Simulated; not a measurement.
BFH2Si2 (SMILES F[Si]1=[SiH]B1)

The calculation's input:

```
basis:
  gaussian:
    orbitals: def2-TZVPD
crystal:
  periodic: [false, false, false]
  atoms:
    - {symbol: B, position_ang: [-0.061842, -0.204133, 0.151842]}
    - {symbol: F, position_ang: [-1.143852, 2.865380, 1.129879]}
    - {symbol: Si, position_ang: [-0.285087, 1.662100, 0.463512]}
    - {symbol: Si, position_ang: [1.338492, 0.891102, -0.662595]}
    - {symbol: H, position_ang: [2.593606, 0.894391, -1.479707]}
    - {symbol: H, position_ang: [-0.433093, -1.334476, 0.292856]}
output: {forces: true, orbitals: {seedname: orbitals}}
magnetization:
  spin_polarized: false
  initial_magnetization: 0
hamiltonian:
  xc: {name: PBE0}
```

Launched as:

```sh
dft run input.yaml --threads 1 --pin off --max-ram 2610MiB --events-out events.jsonl --progress --plain --runs-dir runs
```

Geometry: B3LYP-D3(BJ)/def2-SVP.

The calculation used isolated molecule in a Gaussian basis; Kohn-Sham density functional theory, functional PBE0.

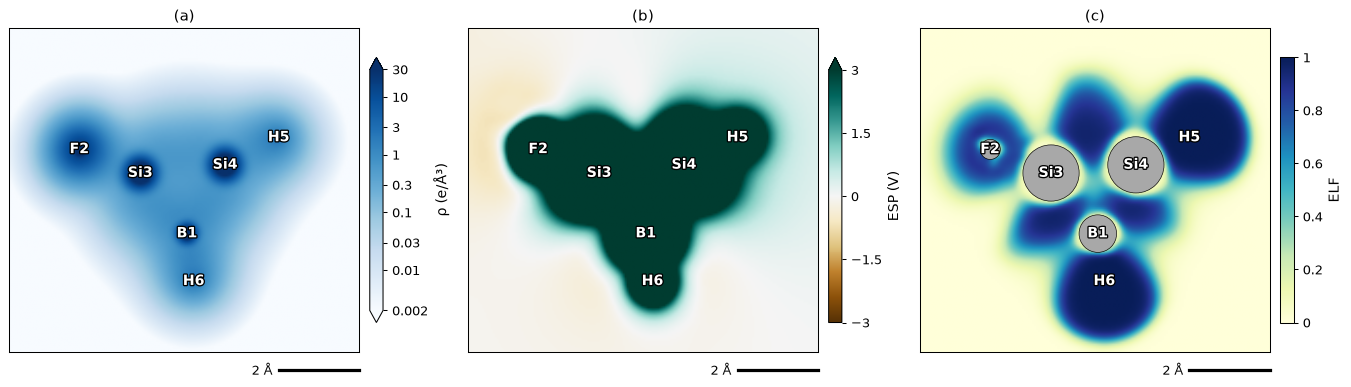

Figure 1. (a) electron density; (b) molecular electrostatic potential; (c) ELF on the molecular plane. Grey discs cover the atomic cores in the ELF map.

Q: Interpret the plot.

A: The section cuts through B, F, Si and H sites.
Si–F (1.62 Å): the density is about 1.1 e/Å³ at the midpoint; the ELF peaks at about 0.85 in the valence shell of F, 0.5 Å from its nucleus, and is about 0.55 at the midpoint.
Si–B (1.91 Å): ρ is about 0.79 e/Å³ halfway; the ELF peaks at about 0.85 between the atoms; a shared electron pair.
Si–Si (2.12 Å): ρ is about 0.59 e/Å³ halfway; the ELF peaks at about 0.60 between the atoms.
B–H (1.20 Å): ρ is about 1.3 e/Å³ halfway; the ELF climbs to about 1 towards the hydrogen, as it does in any bond to H: a covalent bond by its length.
Si–B (1.96 Å): the density is about 0.77 e/Å³ at the midpoint; the ELF peaks at about 0.85 between the atoms; localised, covalent bonding.
The ELF also peaks beside F2, away from the bonds: lone-pair regions.
In this plane, outside the dense part of the molecule, the potential is most negative (−0.7 V) near F2.

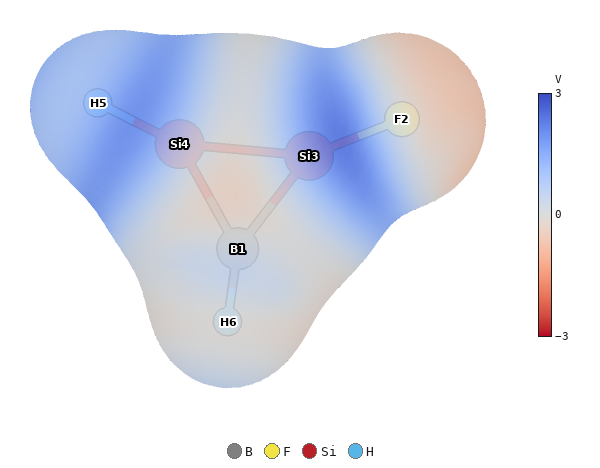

Figure 2. The electrostatic potential painted on the density surface at 0.004 e/bohr³, seen at a tilt; the colour scale runs from red (negative) to blue (positive).

Q: Describe the electrostatic potential map.

A: The most negative region (about −0.7 V) lies over F2, the most positive (about +2.2 V) over Si3.

Q: How polar is the molecule by this calculation?

A: Its dipole moment is 1.63 D.

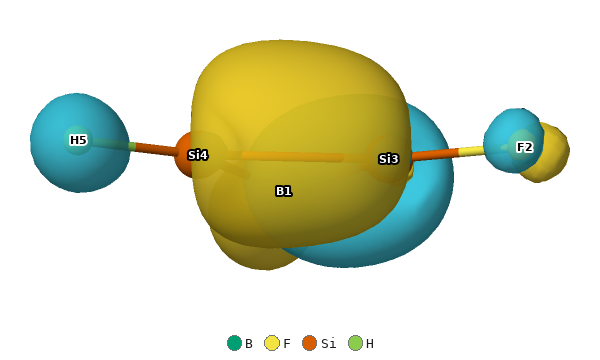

Figure 3. The HOMO−1 at ±0.15 Å⁻³ᐟ² (yellow and cyan are the two phases), seen from one side.

Q: Describe this orbital and give its energy.

A: By Hirshfeld shares it lies mainly on Si3 (about 35 %), Si4 (about 30 %), B1 (about 20 %) and H6 (about 5 %); it is symmetric in the molecular plane (an in-plane orbital: σ, lone-pair or in-plane π type). Its energy is −7.51 eV.

Run time: the run behind this (6 atoms in its input) needed 5.4 s on one thread of Intel Xeon Platinum 8488C (Sapphire Rapids). The host was shared with other jobs. The program was a development build.
